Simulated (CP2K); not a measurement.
# C2H4 (SMILES C=C): a chain of runs, part 3 of 4

CP2K 2026.2.

## Step 4: The excited states at PBE/def2-SVP (dipole form LENGTH) (run 3)

Contents of job.inp:

```
&GLOBAL
   PROJECT job
   RUN_TYPE ENERGY
   PRINT_LEVEL MEDIUM
&END

&FORCE_EVAL
   METHOD QUICKSTEP
   &DFT
      BASIS_SET_FILE_NAME ./def2_svp.basis
      POTENTIAL_FILE_NAME POTENTIAL
      &QS
         METHOD GAPW
         EPS_DEFAULT 1.0E-10
      &END
      &MGRID
         CUTOFF 280
         REL_CUTOFF 50
         NGRIDS 4
      &END
      &POISSON
         PERIODIC NONE
         POISSON_SOLVER WAVELET
      &END
      &SCF
         SCF_GUESS ATOMIC
         EPS_SCF 1.0E-06
         MAX_SCF 150
         &DIAGONALIZATION
            ALGORITHM STANDARD
         &END
         &MIXING
            METHOD PULAY_MIXING
            ALPHA 0.4
            NBUFFER 4
         &END
      &END
      &XC
         &XC_FUNCTIONAL
            &GGA_X_PBE
            &END
            &GGA_C_PBE
            &END
         &END
      &END
      &PRINT
         &MOMENTS
            PERIODIC F
            REFERENCE COM
            MAX_MOMENT 1
         &END
         &MO ON
            ENERGIES T
            OCCUPATION_NUMBERS T
            NDIGITS 6
            &EACH
               QS_SCF 0
            &END
            ADD_LAST NUMERIC
         &END
         &HIRSHFELD OFF
         &END
      &END
   &END
   &SUBSYS
      &CELL
         ABC 9.8 9.8 9.8
         PERIODIC NONE
      &END
      &COORD
         UNIT bohr
         C     -0.1652377    -1.2093113    -0.2698907
         C      0.1653321     1.2093113     0.2698718
         H      0.0604334    -2.6696917     1.1507298
         H     -0.6754637    -1.8313336    -2.1552326
         H     -0.0606413     2.6696917    -1.1506731
         H      0.6755960     1.8313147     2.1551949
      &END
      &TOPOLOGY
         &CENTER_COORDINATES
         &END
      &END
      &KIND C
         BASIS_SET def2-SVP
         POTENTIAL ALL
      &END
      &KIND H
         BASIS_SET def2-SVP
         POTENTIAL ALL
      &END
   &END
   &PROPERTIES
      &TDDFPT
         NSTATES 4
         MAX_ITER 50
         CONVERGENCE [eV] 1.0E-04
         &DIPOLE_MOMENTS
            DIPOLE_FORM LENGTH
         &END
      &END
   &END
&END
```

Command:

```
$ OMP_NUM_THREADS=2 cp2k.psmp -i job.inp -o job.out
```

Output:

```text
CP2K| version string:                                       CP2K version 2026.2
 CP2K| Input file name                                                   job.inp

 GLOBAL| Basis set file name                                    ./def2_svp.basis
 GLOBAL| Potential file name                                           POTENTIAL
 GLOBAL| Coordinate file name                                      __STD_INPUT__
 GLOBAL| Method name                                                        CP2K
 GLOBAL| Project name                                                        job
 GLOBAL| Run type                                                         ENERGY
 GLOBAL| FFT library                                                       FFTW3
 GLOBAL| Diagonalization library                                       ScaLAPACK
 GLOBAL| Global print level                                               MEDIUM
 GLOBAL| Total number of message passing processes                             1
 GLOBAL| Number of threads for this process                                    2
 GLOBAL| CPU model name                                                  UNKNOWN

 CELL| Volume [angstrom^3]:                                           941.192000
 CELL| Vector a [angstrom]:       9.800     0.000     0.000   |a| =     9.800000
 CELL| Vector b [angstrom]:       0.000     9.800     0.000   |b| =     9.800000
 CELL| Vector c [angstrom]:       0.000     0.000     9.800   |c| =     9.800000
 CELL| Angle (b,c), alpha [degree]:                                    90.000000
 CELL| Angle (a,c), beta  [degree]:                                    90.000000
 CELL| Angle (a,b), gamma [degree]:                                    90.000000
 CELL| Numerically orthorhombic:                                             YES
 CELL| Periodicity                                                          NONE

 GENERATE|  Preliminary Number of Bonds generated:                             0
 GENERATE|  Achieved consistency in connectivity generation.

 DFT| Spin restricted Kohn-Sham (RKS) calculation                            RKS
 DFT| Multiplicity                                                             1
 DFT| Number of spin states                                                    1
 DFT| Charge                                                                   0
 DFT| Self-interaction correction (SIC)                                       NO
 DFT| Cutoffs: density                                              1.000000E-10
 DFT|          gradient                                             1.000000E-10
 DFT|          tau                                                  1.000000E-10
 DFT|          cutoff_smoothing_range                               0.000000E+00
 DFT| XC density smoothing                                                  NONE
 DFT| XC derivatives                                                          PW

 FUNCTIONAL| GGA_X_PBE:
 FUNCTIONAL| {scale=1.000, spin-unpolarized}
 FUNCTIONAL| GGA_C_PBE:
 FUNCTIONAL| {scale=1.000, spin-unpolarized}

 QS| Method:                                                                GAPW
 QS| Density plane wave grid type                        NON-SPHERICAL FULLSPACE
 QS| Number of grid levels:                                                    4
 QS| Density cutoff [a.u.]:                                                140.0
 QS| Multi grid cutoff [a.u.]: 1) grid level                               140.0
 QS|                           2) grid level                                46.7
 QS|                           3) grid level                                15.6
 QS|                           4) grid level                                 5.2
 QS| Grid level progression factor:                                          3.0
 QS| Relative density cutoff [a.u.]:                                        25.0
 QS| Interaction thresholds: eps_pgf_orb:                                1.0E-05
 QS|                         eps_filter_matrix:                          0.0E+00
 QS|                         eps_core_charge:                            1.0E-12
 QS|                         eps_rho_gspace:                             1.0E-10
 QS|                         eps_rho_rspace:                             1.0E-10
 QS|                         eps_gvg_rspace:                             1.0E-05
 QS|                         eps_ppl:                                    1.0E-02
 QS|                         eps_ppnl:                                   1.0E-07
 QS| GAPW|      One center basis from orbital basis primitives
 QS| GAPW|                   eps_fit:                                    1.0E-04
 QS| GAPW|                   eps_iso:                                    1.0E-12
 QS| GAPW|                   eps_svd:                                    1.0E-08
 QS| GAPW|                   eps_cpc:                                    1.0E-10
 QS| GAPW|   atom-r-grid: quadrature:                                     GC_LOG
 QS| GAPW|      atom-s-grid:  max l :                                          4
 QS| GAPW|      max_l_rho0 :                                                   2

 ATOMIC KIND INFORMATION

  1. Atomic kind: C                                     Number of atoms:       2

     Orbital Basis Set                                                  def2-SVP

       Number of orbital shell sets:                                           6
[... 164 lines left out ...]
                  Iteration          Convergence                     Energy [au]
[... 7 lines left out ...]
 Energy components [Hartree]           Total Energy ::          -37.374697185822
                                        Band Energy ::          -21.188166632055
                                     Kinetic Energy ::           37.469987068269
                                   Potential Energy ::          -74.844684254091
[... 1 line left out ...]
                                        Core Energy ::          -50.314682468041
                                          XC Energy ::           -4.751915198726
                                     Coulomb Energy ::           17.691900480945
[... 20 lines left out ...]
                  Iteration          Convergence                     Energy [au]
[... 5 lines left out ...]
 Energy components [Hartree]           Total Energy ::           -0.443689868196
                                        Band Energy ::           -0.225449696555
                                     Kinetic Energy ::            0.430549218220
                                   Potential Energy ::           -0.874239086416
[... 1 line left out ...]
                                        Core Energy ::           -0.496535109215
                                          XC Energy ::           -0.237384317325
                                     Coulomb Energy ::            0.290229558343
[... 19 lines left out ...]
  Step     Update method      Time    Convergence         Total energy    Change
[... 17 lines left out ...]
  *** SCF run converged in    15 steps ***
[... 10 lines left out ...]
  Core Hamiltonian energy:                                    -12.64240144683650
  Hartree energy:                                              26.06746550080041
  Exchange-correlation energy:                                 -5.42018748437210
[... 4 lines left out ...]
  Total energy:                                               -78.41011827132263
[... 30 lines left out ...]
  Dipoles are based on the traditional operator.
  Dipole moment [Debye]
[... 19 lines left out ...]
 TDDFPT| Davidson iteration convergence                                0.367E-05
[... 22 lines left out ...]
          Step            Time         Convergence           Conv. states
[... 2 lines left out ...]
    State    Exc. energy (eV)      Convergence (eV)
[... 7 lines left out ...]
    State    Exc. energy (eV)      Convergence (eV)
[... 5 lines left out ...]
             2             1.4          7.1004E-02                      0

    State    Exc. energy (eV)      Convergence (eV)
        1       7.9386622            -5.5490E-07
        2       8.5245772            -2.2450E-04
        3       8.9541755            -1.5410E-07
        4       9.1140877            -1.0174E-01

             3             1.4          3.7389E-03                      2

    State    Exc. energy (eV)      Convergence (eV)
        1       7.9386622            -1.7157E-10
        2       8.5245772            -2.4498E-08
        3       8.9541755            -1.9625E-09
        4       9.1074134            -6.6743E-03

             4             1.4          2.4528E-04                      3

    State    Exc. energy (eV)      Convergence (eV)
        1       7.9386622            -2.8458E-12
        2       8.5245772            -1.6774E-11
        3       8.9541755            -7.4941E-11
        4       9.1073389            -7.4581E-05

             5             1.4          2.7408E-06                      4

 -------------------------------------------------------------------------------
 -  TDDFPT run converged in 5 iteration(s)
 -------------------------------------------------------------------------------

 R-TDDFPT states of multiplicity 1
 Transition dipoles calculated using length formulation

         State    Excitation        Transition dipole (a.u.)        Oscillator
         number   energy (eV)       x           y           z     strength (a.u.)
         ------------------------------------------------------------------------
 TDDFPT|      1       7.93866  -3.8676E-05 -2.4232E-04 -8.0756E-05   1.29800E-08
 TDDFPT|      2       8.52458   1.2513E-01 -1.0410E-02 -3.0502E-02   3.48675E-03
 TDDFPT|      3       8.95418  -2.0950E-04 -1.5462E-03 -3.4502E-04   5.60175E-07
 TDDFPT|      4       9.10734   2.0838E-01  1.5241E+00  3.4017E-01   5.53784E-01

 TDDFPT : CheckSum E =   0.63525507E+00

 TDDFPT : CheckSum F =   0.55379451E+00

 -------------------------------------------------------------------------------
 -                            Excitation analysis                              -
 -------------------------------------------------------------------------------
        State             Occupied              Virtual             Excitation
        number             orbital              orbital             amplitude
 -------------------------------------------------------------------------------
             1   7.93866 eV
                                 7                    9              -0.993582
                                 8                   11               0.111036
             2   8.52458 eV
                                 8                   10               0.997486
                                 4                    9               0.066029
             3   8.95418 eV
                                 8                   11              -0.993752
                                 7                    9              -0.110785
             4   9.10734 eV
                                 8                    9              -0.952150
                                 6                   14              -0.142332
                                 4                   10              -0.130728
                                 5                   13              -0.121858
                                 7                   16               0.109321
                                 8                   20              -0.105862
                                 6                   25              -0.071688
                                 3                   12               0.061102
 -------------------------------------------------------------------------------

 -------------------------------------------------------------------------------
 -                            Natural Orbital analysis                         -
 -------------------------------------------------------------------------------
   STATE NR.      1             7.93866 eV
     Particle-Hole state: 1   Spin:1     Eigenvalue: 0.98725   Sum Eigv: 0.98725
   STATE NR.      2             8.52458 eV
     Particle-Hole state: 1   Spin:1     Eigenvalue: 0.99536   Sum Eigv: 0.99536
   STATE NR.      3             8.95418 eV
     Particle-Hole state: 1   Spin:1     Eigenvalue: 0.98765   Sum Eigv: 0.98765
   STATE NR.      4             9.10734 eV
     Particle-Hole state: 1   Spin:1     Eigenvalue: 0.91780   Sum Eigv: 0.91780
     Particle-Hole state: 2   Spin:1     Eigenvalue: 0.03017   Sum Eigv: 0.94797
     Particle-Hole state: 3   Spin:1     Eigenvalue: 0.01837   Sum Eigv: 0.96634
     Particle-Hole state: 4   Spin:1     Eigenvalue: 0.01599   Sum Eigv: 0.98234
 -------------------------------------------------------------------------------

 ENERGY| Total FORCE_EVAL ( QS ) energy [hartree]            -78.410118271322631

 MEMORY| Estimated peak process memory [MiB]                                 857

 -------------------------------------------------------------------------------
 ----                             MULTIGRID INFO                            ----
 -------------------------------------------------------------------------------
 count for grid        1:           1183          cutoff [a.u.]          140.00
 count for grid        2:            371          cutoff [a.u.]           46.67
 count for grid        3:            190          cutoff [a.u.]           15.56
 count for grid        4:             12          cutoff [a.u.]            5.19
 total gridlevel count  :           1756

 -------------------------------------------------------------------------------
 -                                                                             -
 -                                T I M I N G                                  -
 -                                                                             -
 -------------------------------------------------------------------------------
 SUBROUTINE                       CALLS  ASD         SELF TIME        TOTAL TIME
                                MAXIMUM       AVERAGE  MAXIMUM  AVERAGE  MAXIMUM
 CP2K                                 1  1.0    0.059    0.059   14.822   14.822
 qs_energies                          1  2.0    0.000    0.000   14.517   14.517
 qs_energies_properties               1  3.0    0.000    0.000    7.198    7.198
 tddfpt                               1  4.0    0.000    0.000    7.198    7.198
 tddfpt_energies                      1  5.0    0.000    0.000    7.194    7.194
 scf_env_do_scf                       1  3.0    0.000    0.000    7.181    7.181
 scf_env_do_scf_inner_loop           15  4.0    0.001    0.001    7.181    7.181
 tddfpt_davidson_solver               1  6.0    0.000    0.000    6.947    6.947
 tddfpt_compute_Aop_evects            5  7.0    0.000    0.000    6.926    6.926
 fhxc_kernel                          5  8.0    0.001    0.001    6.915    6.915
 fft_wrap_pw1pw2                    729 10.8    0.010    0.010    6.763    6.763
 fft_wrap_pw1pw2_140                513 11.9    0.091    0.091    6.554    6.554
 qs_ks_update_qs_env                 15  5.0    0.000    0.000    6.136    6.136
 rebuild_ks_matrix                   15  6.0    0.000    0.000    6.135    6.135
 qs_ks_build_kohn_sham_matrix        15  7.0    0.002    0.002    6.135    6.135
 -------------------------------------------------------------------------------

 -------------------------------------------------------------------------------
```

Run time: 15 s. Hardware: 2 threads of Arm Neoverse V1, shared host; peak memory 0.83 GiB.

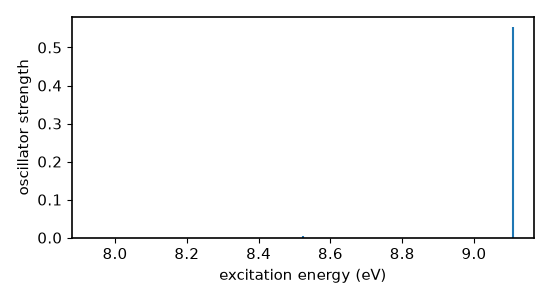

Vertical excitations as sticks.

The roots found:

```tsv
excited state	energy (eV)	strength
1	7.939	0.0000
2	8.525	0.0035
3	8.954	0.0000
4	9.107	0.5538
```

Run 4 isn't shown in full; the table further down has it.

(Continued in part 4 of 4.)
